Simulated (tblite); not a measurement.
## C3H4GeO: molecular dynamics

C3H4GeO, computed with GFN1-xTB, R-SCC (tblite 0.8.0).

The geometry comes from this level: GFN2-xTB.

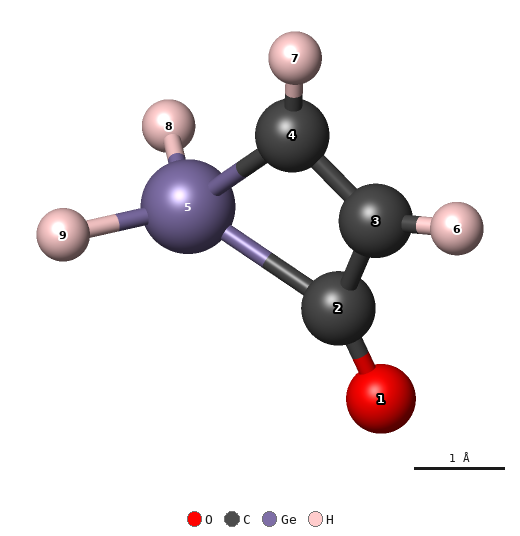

*The structure as given in the input (ball-and-stick view, seen at a tilt; atoms are numbered from 1 in the order of the input). Sticks mark near contacts.*

Bond lengths as drawn: C–C 1.34 to 1.46 Å, C–Ge 1.99 to 2.07 Å, C–H 1.08 Å, C–O 1.19 Å and Ge–H 1.52 Å.

## Input (job.py)
```python
# GFN1-xTB molecular dynamics with ASE
import json
import numpy as np
from ase import Atoms
from ase.units import Bohr
from tblite.ase import TBLite
from ase.units import Hartree
from ase.units import Debye
from ase import units
from ase.md.velocitydistribution import MaxwellBoltzmannDistribution, Stationary, ZeroRotation
from ase.md.verlet import VelocityVerlet

atoms = Atoms(["O", "C", "C", "C", "Ge", "H", "H", "H", "H"], positions=Bohr * np.array([
    [2.842091, -2.745923, 2.462691],
    [1.562482, -1.371166, 1.225639],
    [2.141646, 0.596265, -0.631301],
    [-0.074210, 1.535346, -1.437590],
    [-2.249435, -0.661631, 0.696402],
    [4.040442, 1.110309, -1.174635],
    [-0.262691, 3.018365, -2.822457],
    [-4.066445, -2.294052, -0.818384],
    [-3.933862, 0.812469, 2.499654],
]))
start = atoms.get_positions()

atoms.calc = TBLite(method="GFN1-xTB", verbosity=0)
MaxwellBoltzmannDistribution(atoms, temperature_K=300, rng=np.random.default_rng(337))
Stationary(atoms)
ZeroRotation(atoms)
dyn = VelocityVerlet(atoms, timestep=1.0 * units.fs, trajectory="md.traj", logfile="-", loginterval=3)
dyn.run(60)
print(f"Energy: {atoms.get_potential_energy() / Hartree:.6f} Eh")
print(f"Dipole: {np.linalg.norm(atoms.get_dipole_moment()) / Debye:.4f} D")
print("Charges:", np.round(atoms.get_charges(), 4))
print("Final positions (angstrom):")
for a in atoms:
    print(f"{a.symbol:<2} {a.x:12.6f} {a.y:12.6f} {a.z:12.6f}")
json.dump(dict(energy=atoms.get_potential_energy(), forces=atoms.get_forces().tolist(), dipole=atoms.get_dipole_moment().tolist(), charges=atoms.get_charges().tolist(),
               symbols=atoms.get_chemical_symbols(), start=start.tolist(), final=atoms.positions.tolist()), open("results.json", "w"))
```

Launch command:
```bash
python job.py
```

## Output
```
Time[ps]      Etot[eV]     Epot[eV]     Ekin[eV]    T[K]
0.0000        -401.5681    -401.7984       0.2303   197.9
0.0030        -401.5639    -401.7146       0.1507   129.5
0.0060        -401.5652    -401.6954       0.1302   111.9
0.0090        -401.5653    -401.6826       0.1172   100.8
0.0120        -401.5645    -401.6459       0.0814    70.0
0.0150        -401.5669    -401.6765       0.1096    94.2
0.0180        -401.5640    -401.6678       0.1038    89.2
0.0210        -401.5672    -401.7169       0.1497   128.7
0.0240        -401.5627    -401.6755       0.1128    97.0
0.0270        -401.5669    -401.7556       0.1887   162.2
0.0300        -401.5643    -401.7261       0.1618   139.1
0.0330        -401.5659    -401.7314       0.1655   142.2
0.0360        -401.5664    -401.7377       0.1713   147.2
0.0390        -401.5644    -401.6859       0.1215   104.4
0.0420        -401.5659    -401.6646       0.0987    84.9
0.0450        -401.5632    -401.6355       0.0724    62.2
0.0480        -401.5676    -401.6964       0.1289   110.8
0.0510        -401.5631    -401.6393       0.0762    65.5
0.0540        -401.5675    -401.7254       0.1579   135.8
0.0570        -401.5648    -401.7127       0.1479   127.2
0.0600        -401.5649    -401.7131       0.1482   127.4
Energy: -14.762683 Eh
Dipole: 3.6867 D
Charges: [-0.4417  0.3326 -0.0207 -0.0867  0.1418  0.0609  0.0589 -0.0261 -0.0191]
Final positions (angstrom):
O      1.439829    -1.500005     1.279779
C      0.751078    -0.687669     0.676522
C      1.118816     0.364182    -0.314272
C     -0.082107     0.780040    -0.809182
Ge    -1.155276    -0.348269     0.373401
H      2.145198     0.752276    -0.516122
H     -0.275432     1.527108    -1.613461
H     -2.017377    -1.364471    -0.334954
H     -2.010235     0.452117     1.267495
```

## Trajectory as extended XYZ (Å, eV, eV/Å), 21 frames, from step=0 to step=60
```
9
Properties=species:S:1:pos:R:3:forces:R:3 step=0 time_fs=0.0 energy=-401.79840 temperature=197.9
O     1.5040   -1.4531    1.3032    0.0872  -0.0637   0.0557
C     0.8268   -0.7256    0.6486   -0.7248  -0.1371   0.1565
C     1.1333    0.3155   -0.3341    0.6129  -0.0057  -0.0187
C    -0.0393    0.8125   -0.7607   -0.6511   0.0139   0.0070
Ge   -1.1904   -0.3501    0.3685    0.0755  -0.0170   0.0200
H     2.1381    0.5876   -0.6216    0.1568   0.0849  -0.0851
H    -0.1390    1.5973   -1.4936    0.0616   0.1797  -0.1677
H    -2.1519   -1.2140   -0.4331    0.1967   0.0896   0.1413
H    -2.0817    0.4299    1.3228    0.1850  -0.1445  -0.1089
9
Properties=species:S:1:pos:R:3:forces:R:3 step=3 time_fs=3.0 energy=-401.71455 temperature=129.5
O     1.5069   -1.4611    1.2988   -0.8114   1.0197  -0.7163
C     0.8240   -0.6929    0.6545    0.1494  -1.8811   1.2076
C     1.1381    0.3118   -0.3301   -0.4445   0.0822  -0.0264
C    -0.0397    0.8077   -0.7576   -0.3892  -0.5450   0.5974
Ge   -1.1917   -0.3531    0.3665    0.2145   0.4652   0.4591
H     2.1094    0.5604   -0.6474    1.1405   0.3584  -0.2888
H    -0.0990    1.5909   -1.4547   -0.1342   0.9080  -0.9751
H    -2.1749   -1.1857   -0.3992    0.0345  -0.0934  -0.0185
H    -2.0353    0.4891    1.3370    0.2404  -0.3140  -0.2389
9
Properties=species:S:1:pos:R:3:forces:R:3 step=6 time_fs=6.0 energy=-401.69543 temperature=111.9
O     1.5057   -1.4639    1.2909   -0.9146   1.1794  -0.6683
C     0.8218   -0.6731    0.6686    0.3176  -2.3613   1.1549
C     1.1414    0.3091   -0.3269    0.9470   0.6757  -0.7224
C    -0.0430    0.8006   -0.7516   -0.1169   1.1219  -0.8642
Ge   -1.1928   -0.3556    0.3650    0.5200   0.6273   0.6259
H     2.1565    0.5586   -0.6906   -0.5654  -0.0464   0.3689
H    -0.0692    1.6429   -1.4822   -0.1416  -0.7258   0.3584
H    -2.1947   -1.1653   -0.3669   -0.1031  -0.2368  -0.1575
H    -1.9696    0.5230    1.3325    0.0569  -0.2340  -0.0958
9
Properties=species:S:1:pos:R:3:forces:R:3 step=9 time_fs=9.0 energy=-401.68255 temperature=100.8
O     1.4999   -1.4608    1.2796   -0.1537   0.2638   0.1665
C     0.8215   -0.6695    0.6903   -0.2529  -1.3080  -0.0814
C     1.1503    0.3109   -0.3284    0.4239   0.6437  -0.5950
C    -0.0469    0.8005   -0.7510    0.4951   1.0323  -0.8799
Ge   -1.1933   -0.3574    0.3642    0.7338   0.4058   0.3667
H     2.1673    0.5560   -0.7065   -0.7210  -0.0602   0.4723
H    -0.0523    1.6442   -1.4887   -0.2382  -0.8475   0.4253
H    -2.2219   -1.1637   -0.3467   -0.0154  -0.1524  -0.0953
H    -1.9002    0.5379    1.3210   -0.2716   0.0223   0.2209
9
Properties=species:S:1:pos:R:3:forces:R:3 step=12 time_fs=12.0 energy=-401.64589 temperature=70.0
O     1.4934   -1.4564    1.2694    0.9297  -1.0732   1.1964
C     0.8192   -0.6750    0.7113   -1.0907   0.3524  -1.5900
C     1.1611    0.3169   -0.3336   -1.7930   0.0729   0.3513
C    -0.0474    0.8067   -0.7557    0.9174  -0.7868   0.5858
Ge   -1.1929   -0.3586    0.3638    0.6761   0.2897   0.1437
H     2.1292    0.5511   -0.6869    0.9006   0.3358  -0.1242
H    -0.0557    1.5848   -1.4691   -0.2989   0.6911  -0.9321
H    -2.2497   -1.1744   -0.3340    0.1710   0.0374   0.0632
H    -1.8529    0.5534    1.3270   -0.4123   0.0806   0.3059
9
Properties=species:S:1:pos:R:3:forces:R:3 step=15 time_fs=15.0 energy=-401.67652 temperature=94.2
O     1.4916   -1.4574    1.2653    1.0762  -1.3159   1.3476
C     0.8095   -0.6786    0.7214   -1.0369   0.8561  -1.9926
C     1.1609    0.3239   -0.3369   -1.1101  -0.0219   0.5182
C    -0.0416    0.8088   -0.7576    0.5406  -0.3943   0.0299
Ge   -1.1917   -0.3595    0.3637    0.4164   0.5823   0.3377
H     2.1510    0.5708   -0.6718    0.2981   0.1706   0.0369
H    -0.0838    1.5688   -1.5152   -0.1903   0.2245  -0.4029
H    -2.2637   -1.1829   -0.3166    0.2391   0.1028   0.1215
H    -1.8388    0.5734    1.3565   -0.2330  -0.2043   0.0038
9
Properties=species:S:1:pos:R:3:forces:R:3 step=18 time_fs=18.0 energy=-401.66779 temperature=89.2
O     1.4951   -1.4650    1.2680   -0.0076  -0.1430   0.4600
C     0.7930   -0.6769    0.7178    0.1873  -0.1580  -1.1162
C     1.1533    0.3307   -0.3365    0.8271   0.0778   0.4273
C    -0.0323    0.8083   -0.7596   -0.4899   0.7802  -1.4025
Ge   -1.1900   -0.3597    0.3639    0.3217   0.9564   0.5761
H     2.1948    0.6040   -0.6530   -1.0407  -0.2233   0.3743
H    -0.1268    1.5698   -1.5918    0.1151  -0.8414   0.9016
H    -2.2583   -1.1838   -0.2898    0.1162  -0.0296   0.0280
H    -1.8447    0.5763    1.3869   -0.0292  -0.4191  -0.2487
9
Properties=species:S:1:pos:R:3:forces:R:3 step=21 time_fs=21.0 energy=-401.71693 temperature=128.7
O     1.4986   -1.4733    1.2733   -1.0808   1.0033  -0.4523
C     0.7778   -0.6763    0.7063    1.3509  -1.1999  -0.0778
C     1.1502    0.3380   -0.3328    0.2608  -0.1847   0.7687
C    -0.0263    0.8123   -0.7706   -0.9778  -0.0043  -0.7385
Ge   -1.1879   -0.3587    0.3649    0.4756   1.0843   0.5096
H     2.1644    0.6217   -0.6065   -0.1296  -0.0504   0.0352
H    -0.1614    1.5105   -1.6038    0.1912  -0.0818   0.2641
H    -2.2435   -1.1878   -0.2609   -0.0900  -0.2381  -0.1194
H    -1.8543    0.5452    1.3979   -0.0005  -0.3283  -0.1897
9
Properties=species:S:1:pos:R:3:forces:R:3 step=24 time_fs=24.0 energy=-401.67548 temperature=97.0
O     1.4965   -1.4766    1.2764   -1.3007   1.2232  -0.7355
C     0.7719   -0.6839    0.6938    1.5350  -1.3140   0.3806
C     1.1483    0.3438   -0.3236   -1.0950  -0.3815   0.8599
C    -0.0268    0.8158   -0.7861   -0.6990  -1.4126   0.8636
Ge   -1.1853   -0.3565    0.3664    0.5635   0.6986   0.0640
H     2.1282    0.6372   -0.5578    1.1818   0.2927  -0.3400
H    -0.1819    1.4494   -1.6009    0.0286   1.1251  -1.0851
H    -2.2349   -1.2109   -0.2414   -0.0668  -0.2398  -0.1382
H    -1.8652    0.4875    1.3943   -0.1474   0.0084   0.1306
9
Properties=species:S:1:pos:R:3:forces:R:3 step=27 time_fs=27.0 energy=-401.75564 temperature=162.2
O     1.4878   -1.4736    1.2757   -0.5802   0.4651  -0.2828
C     0.7764   -0.7005    0.6837    0.6288  -0.4262   0.1123
C     1.1407    0.3475   -0.3087    0.4629   0.3038   0.0964
C    -0.0327    0.8108   -0.7975   -0.6958  -0.4283  -0.3658
Ge   -1.1820   -0.3535    0.3679    0.3647   0.0864  -0.3115
H     2.1685    0.6705   -0.5325   -0.4655  -0.1978  -0.0096
H    -0.1953    1.4648   -1.6657    0.3429  -0.0369   0.4953
H    -2.2305   -1.2530   -0.2331    0.1719  -0.0066  -0.0405
H    -1.8884    0.4298    1.4011   -0.2296   0.2404   0.3064
9
Properties=species:S:1:pos:R:3:forces:R:3 step=30 time_fs=30.0 energy=-401.72614 temperature=139.1
O     1.4762   -1.4684    1.2738    0.6171  -0.7854   0.6047
C     0.7852   -0.7198    0.6742   -0.7700   0.9700  -0.5976
C     1.1353    0.3532   -0.2930    0.6383   0.6017  -0.4559
C    -0.0433    0.8022   -0.8108   -0.1548  -0.0657  -0.5796
Ge   -1.1783   -0.3504    0.3692   -0.0043  -0.1817  -0.1651
H     2.1791    0.6901   -0.5103   -0.9316  -0.3202   0.0533
H    -0.1819    1.4837   -1.6972    0.3525  -0.5225   1.1135
H    -2.2123   -1.2961   -0.2285    0.2767   0.1787   0.0130
H    -1.9293    0.3903    1.4309   -0.0238   0.1250   0.0138
9
Properties=species:S:1:pos:R:3:forces:R:3 step=33 time_fs=33.0 energy=-401.73142 temperature=142.2
O     1.4676   -1.4671    1.2749    1.1427  -1.3001   0.9632
C     0.7888   -0.7325    0.6606   -1.4087   1.5766  -0.7546
C     1.1334    0.3627   -0.2803   -1.2564   0.0853  -0.5010
C    -0.0548    0.7923   -0.8271    0.6892  -1.0733   1.1295
Ge   -1.1745   -0.3474    0.3703   -0.2133  -0.1964   0.1373
H     2.1242    0.6868   -0.4864    0.6804   0.2319  -0.2834
H    -0.1407    1.4682   -1.6468   -0.0101   0.5501  -0.3176
H    -2.1718   -1.3251   -0.2235    0.1487   0.1550  -0.0415
H    -1.9720    0.3615    1.4617    0.2275  -0.0292  -0.3317
9
Properties=species:S:1:pos:R:3:forces:R:3 step=36 time_fs=36.0 energy=-401.73771 temperature=147.2
O     1.4647   -1.4722    1.2807    0.4307  -0.4638   0.2134
C     0.7831   -0.7348    0.6423   -0.7094   0.7052   0.2414
C     1.1237    0.3730   -0.2713   -0.8995  -0.1235  -0.6061
C    -0.0617    0.7753   -0.8362    0.7430  -0.7378   1.2151
Ge   -1.1710   -0.3447    0.3715   -0.2008  -0.2297   0.2356
H     2.1155    0.6995   -0.4842    0.5847   0.2302  -0.2389
H    -0.0987    1.4941   -1.6156   -0.1803   0.6404  -0.5294
H    -2.1190   -1.3419   -0.2226   -0.0619  -0.0186  -0.1610
H    -1.9963    0.3314    1.4659    0.2936  -0.0024  -0.3701
9
Properties=species:S:1:pos:R:3:forces:R:3 step=39 time_fs=39.0 energy=-401.68590 temperature=104.4
O     1.4640   -1.4798    1.2876   -0.5564   0.6623  -0.7928
C     0.7723   -0.7320    0.6258    0.3664  -0.5049   1.4482
C     1.1086    0.3826   -0.2667    1.3576   0.0069  -0.7449
C    -0.0637    0.7541   -0.8375    0.1802   1.3027  -0.5061
Ge   -1.1678   -0.3423    0.3730   -0.1119  -0.5060  -0.0327
H     2.1474    0.7287   -0.5002   -0.9387  -0.2607   0.1463
H    -0.0718    1.5636   -1.6193   -0.2486  -0.7961   0.7482
H    -2.0707   -1.3597   -0.2350   -0.1489  -0.1077  -0.2044
H    -1.9970    0.3022    1.4406    0.1003   0.2036  -0.0619
9
Properties=species:S:1:pos:R:3:forces:R:3 step=42 time_fs=42.0 energy=-401.66463 temperature=84.9
O     1.4606   -1.4841    1.2904   -0.9164   1.0790  -1.1686
C     0.7640   -0.7325    0.6193    0.9093  -0.8760   1.8436
C     1.1019    0.3919   -0.2671    1.2201  -0.5420  -0.3760
C    -0.0642    0.7411   -0.8414   -0.2414   1.4632  -0.3631
Ge   -1.1646   -0.3405    0.3744   -0.0651  -0.9347  -0.5422
H     2.1135    0.7401   -0.5067   -0.3060  -0.0718   0.0771
H    -0.0664    1.5765   -1.5708   -0.3235  -0.5509   0.2999
H    -2.0342   -1.3852   -0.2639   -0.0758   0.0294  -0.0767
H    -1.9901    0.2907    1.4105   -0.2012   0.4037   0.3058
9
Properties=species:S:1:pos:R:3:forces:R:3 step=45 time_fs=45.0 energy=-401.63552 temperature=62.2
O     1.4525   -1.4829    1.2873   -0.4350   0.5636  -0.6972
C     0.7618   -0.7387    0.6256    0.6279  -0.1822   1.2180
C     1.1030    0.3971   -0.2702   -0.3748  -1.2394   0.0698
C    -0.0663    0.7377   -0.8471   -0.2593  -0.0100   1.0926
Ge   -1.1616   -0.3398    0.3752   -0.3067  -1.0244  -0.6111
H     2.0621    0.7484   -0.5089    1.2554   0.4268  -0.2345
H    -0.0885    1.5529   -1.5046   -0.3402   0.9838  -1.1076
H    -2.0043   -1.4078   -0.2990   -0.0162   0.2153   0.1055
H    -1.9978    0.3115    1.4031   -0.1512   0.2666   0.1645
9
Properties=species:S:1:pos:R:3:forces:R:3 step=48 time_fs=48.0 energy=-401.69644 temperature=110.8
O     1.4423   -1.4789    1.2806    0.6363  -0.5959   0.3520
C     0.7637   -0.7459    0.6403   -0.3201   1.1331  -0.0428
C     1.1034    0.3943   -0.2734    0.7636  -0.5730  -0.3272
C    -0.0702    0.7360   -0.8464   -0.2284   0.9415   0.4026
Ge   -1.1590   -0.3403    0.3753   -0.6541  -0.7637  -0.2462
H     2.0933    0.7842   -0.5254   -0.1467  -0.1686   0.1301
H    -0.1383    1.5908   -1.5142   -0.1176  -0.1595  -0.1994
H    -1.9765   -1.4129   -0.3258   -0.0687   0.2453   0.1813
H    -2.0170    0.3541    1.4080    0.1357  -0.0592  -0.2504
9
Properties=species:S:1:pos:R:3:forces:R:3 step=51 time_fs=51.0 energy=-401.63928 temperature=65.5
O     1.4354   -1.4780    1.2757    1.3168  -1.3562   1.0339
C     0.7635   -0.7451    0.6549   -0.9064   1.9391  -0.9051
C     1.1086    0.3873   -0.2789    0.9949   0.0770  -0.6412
C    -0.0757    0.7406   -0.8425   -0.0678   1.5408  -0.1232
Ge   -1.1571   -0.3417    0.3751   -0.6919  -0.4115  -0.0061
H     2.1191    0.8078   -0.5327   -0.8866  -0.5466   0.2958
H    -0.1974    1.6193   -1.5439    0.2187  -1.0984   0.6087
H    -1.9553   -1.3983   -0.3378   -0.2161   0.0749   0.1160
H    -2.0259    0.3927    1.3934    0.2383  -0.2191  -0.3788
9
Properties=species:S:1:pos:R:3:forces:R:3 step=54 time_fs=54.0 energy=-401.72543 temperature=135.8
O     1.4352   -1.4838    1.2759    0.7164  -0.7286   0.5489
C     0.7575   -0.7312    0.6637   -0.1644   1.2409  -0.5415
C     1.1197    0.3803   -0.2886   -1.0114  -0.1296  -0.3783
C    -0.0814    0.7552   -0.8386    0.4713   0.0335   0.9284
Ge   -1.1560   -0.3436    0.3748   -0.4429  -0.1977  -0.1409
H     2.0831    0.7905   -0.5181    0.4948  -0.0324  -0.0731
H    -0.2400    1.5671   -1.5322    0.2121   0.0556  -0.2539
H    -1.9526   -1.3775   -0.3402   -0.3255  -0.1331   0.0196
H    -2.0161    0.4142    1.3488    0.0496  -0.1087  -0.1092
9
Properties=species:S:1:pos:R:3:forces:R:3 step=57 time_fs=57.0 energy=-401.71271 temperature=127.2
O     1.4385   -1.4934    1.2789   -0.4291   0.5770  -0.4249
C     0.7506   -0.7087    0.6689    1.0797  -0.2328   0.3705
C     1.1242    0.3724   -0.3011   -1.5994  -0.1100  -0.0845
C    -0.0839    0.7702   -0.8282    0.6803  -0.9404   1.4128
Ge   -1.1555   -0.3457    0.3744   -0.2805  -0.3256  -0.5036
H     2.0840    0.7684   -0.5086    0.8919   0.1378  -0.2336
H    -0.2654    1.5192   -1.5430    0.1331   0.8549  -0.9016
H    -1.9763   -1.3666   -0.3399   -0.2123  -0.1150   0.0489
H    -2.0030    0.4275    1.2960   -0.2636   0.1540   0.3160
9
Properties=species:S:1:pos:R:3:forces:R:3 step=60 time_fs=60.0 energy=-401.71307 temperature=127.4
O     1.4398   -1.5000    1.2798   -1.0113   1.3589  -0.9301
C     0.7511   -0.6877    0.6765    1.5992  -1.1896   0.8233
C     1.1188    0.3642   -0.3143    0.5225   0.4830   0.0113
C    -0.0821    0.7800   -0.8092   -0.0088   0.4635  -0.5414
Ge   -1.1553   -0.3483    0.3734   -0.5566  -0.3622  -0.4700
H     2.1452    0.7523   -0.5161   -0.8272  -0.4446   0.0065
H    -0.2754    1.5271   -1.6135    0.4908  -0.5070   0.6132
H    -2.0174   -1.3645   -0.3350    0.0308   0.0634   0.1470
H    -2.0102    0.4521    1.2675   -0.2396   0.1346   0.3402
```

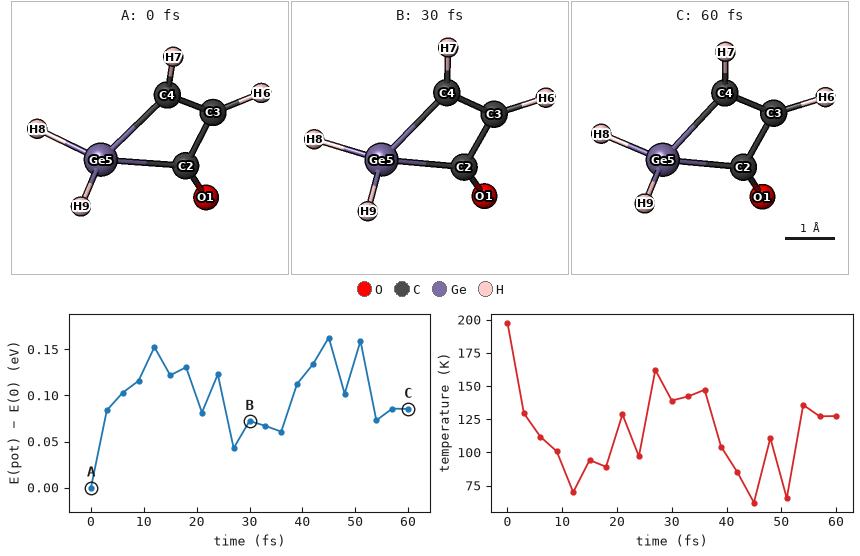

*Frames of the molecular dynamics (ball-and-stick, seen at a tilt) above the curves, on which the letters mark them.*

The trajectory kept here has 21 frames over 60 fs. The temperature starts at 198 K, ranges from 62 to 198 K and averages 113 K over the second half. The potential energy ends 0.085 eV above its first value. After an unweighted best fit of the last frame on the first, the root-mean-square displacement is 0.11 Å.

## Key numbers

```json
{"quantity": "outcome", "value": "finished"}
{"quantity": "mean temperature over the second half", "value": "113 K"}
{"quantity": "trajectory", "value": "21 frames kept, 60 fs"}
{"quantity": "potential energy (last step)", "value": "−14.762683 hartree"}
{"quantity": "largest force (last step)", "value": "2.156 eV/Å"}
{"quantity": "dipole moment (last step)", "value": "3.69 D"}
{"quantity": "hardware", "value": "1 thread of Intel Xeon @ 2.50GHz (Skylake/Cascade Lake), 189 GiB of memory available, shared host"}
{"quantity": "wall time", "value": "3.3 s"}
{"quantity": "peak memory", "value": "0.11 GiB"}
```

## Remarks

Settings chosen away from the usual ones: time_step. So short a trajectory is not equilibrated.
